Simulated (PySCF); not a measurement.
# H2CO (formaldehyde) at QCISD(T)/STO-3G

Aim: the energy change on altering one bond length of H2CO (formaldehyde) at QCISD(T)/STO-3G, from 2 runs. The job is set up through a Python script.

The calculation is run with PySCF 2.14.0.

6 further runs of the same task are left out: 6 set aside as unsound or not needed.

## Step 1: Starting point

H2CO has 4 atoms, charge 0, and is taken as a singlet. As SMILES, `C=O`. The shape is that of a PBE0-D4/def2-TZVP optimisation.

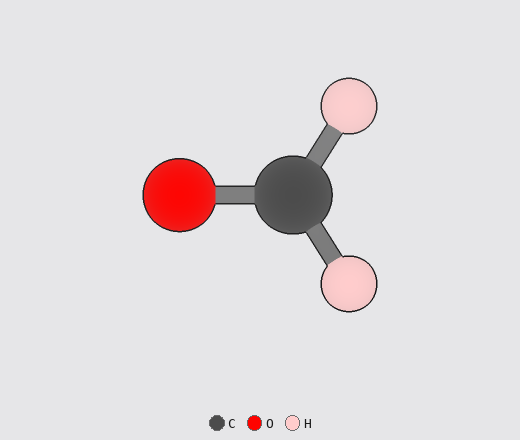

The structure, seen from a chosen angle (carbon dark grey, oxygen red, hydrogen pink).

## Step 2: A single-point energy at QCISD(T)/STO-3G

The input, geometry.xyz:

```xyz
4

C     -0.002800    -0.002200    -0.003300
O      0.692000     0.544400     0.801300
H     -0.544800     0.559700    -0.790500
H     -0.144300    -1.101900    -0.007500
```

The input, input.py:

```python
# C=O
from pyscf import gto, cc

system = gto.M(
    atom='geometry.xyz',
    charge=0,
    basis='sto-3g',
    spin=0,
    max_memory=1860,
    verbose=3,
)

myscf = system.RHF()
myscf.conv_tol = 1e-10
myscf.kernel()
if not myscf.converged:
    myscf = myscf.newton().run(myscf.mo_coeff, myscf.mo_occ)

mycc = cc.QCISD(myscf, frozen=2)
mycc.kernel()
e_t = mycc.qcisd_t()
e_final = mycc.e_tot + e_t
print('Final energy', e_final)
```

The run is started by

```sh
$ OMP_NUM_THREADS=1 python input.py
```

Standard output:

```text
converged SCF energy = -112.353177641695
E(QCISD) = -112.4934492582832  E_corr = -0.1402716165883564
QCISD(T) correction = -0.00148882118137035
Final energy -112.49493807946457
```

It took 0.58 s on 1 thread of Arm Neoverse V2, shared host; peak memory 0.12 GiB.

## Step 3: The distorted shape, same level

The input, calc.py:

```python
from pyscf import gto, scf, cc

mol = gto.Mole()
mol.atom = 'C 0.025496 0.217711 -0.002460; O 0.720296 0.764311 0.802140; H -0.516504 0.779611 -0.789660; H -0.144300 -1.101900 -0.007500'
mol.charge = 0
mol.max_memory = 1860
mol.basis = 'sto-3g'
mol.verbose = 3
mol.build()

calc0 = scf.RHF(mol)
calc0.conv_tol = 1e-10
calc0.kernel()
if not calc0.converged:
    calc0 = calc0.newton().run(calc0.mo_coeff, calc0.mo_occ)

mycc = cc.QCISD(calc0, frozen=2)
mycc.kernel()
e_t = mycc.qcisd_t()
e_final = mycc.e_tot + e_t
print(f'total energy: {e_final:.8f} hartree')
```

The run is started by

```sh
$ OMP_NUM_THREADS=1 python calc.py
```

Standard output:

```text
converged SCF energy = -112.323756559179
E(QCISD) = -112.4759853373518  E_corr = -0.1522287781724493
QCISD(T) correction = -0.00217119401003146
total energy: -112.47815653 hartree
```

Run time: 0.52 s. Hardware: 1 thread of Arm Neoverse V2, shared host; peak memory 0.1 GiB.

## Step 4: Outcome

At QCISD(T)/STO-3G, 2 core orbitals frozen:

```
                                                         quantity          value
                                        first shape: total energy  -112.49494 Eh
                first shape: dipole moment (Hartree–Fock density)         1.50 D
                 first shape: HOMO energy (Hartree–Fock orbitals)       -9.58 eV
                 first shape: LUMO energy (Hartree–Fock orbitals)        7.91 eV
               first shape: HOMO–LUMO gap (Hartree–Fock orbitals)       17.49 eV
         first shape: correlation energy (2 core orbitals frozen)     -141.8 mEh
                                      first shape: (T) correction      -1.49 mEh
                                       first shape: T1 diagnostic          0.010
                                    distorted shape: total energy  -112.47816 Eh
            distorted shape: dipole moment (Hartree–Fock density)         1.50 D
             distorted shape: HOMO energy (Hartree–Fock orbitals)       -9.17 eV
             distorted shape: LUMO energy (Hartree–Fock orbitals)        7.94 eV
           distorted shape: HOMO–LUMO gap (Hartree–Fock orbitals)       17.12 eV
     distorted shape: correlation energy (2 core orbitals frozen)     -154.4 mEh
                                  distorted shape: (T) correction      -2.17 mEh
                                   distorted shape: T1 diagnostic          0.013
energy change with the C1–H4 bond stretched from 1.109 to 1.330 Å       0.457 eV
```

**Reading.** With the C1–H4 bond stretched from 1.109 to 1.330 Å the energy rises by 0.46 eV (44.1 kJ/mol). The first shape isn't relaxed at this level, so the change isn't measured from a minimum. The minimal basis adds a large error of its own. The triples (first shape) make up 1.1 % of the correlation energy. Mulliken charges (distorted shape) of the mean-field density run from -0.20 on O2 to +0.12 on C1; they depend strongly on the basis. The triples (distorted shape) make up 1.4 % of the correlation energy.
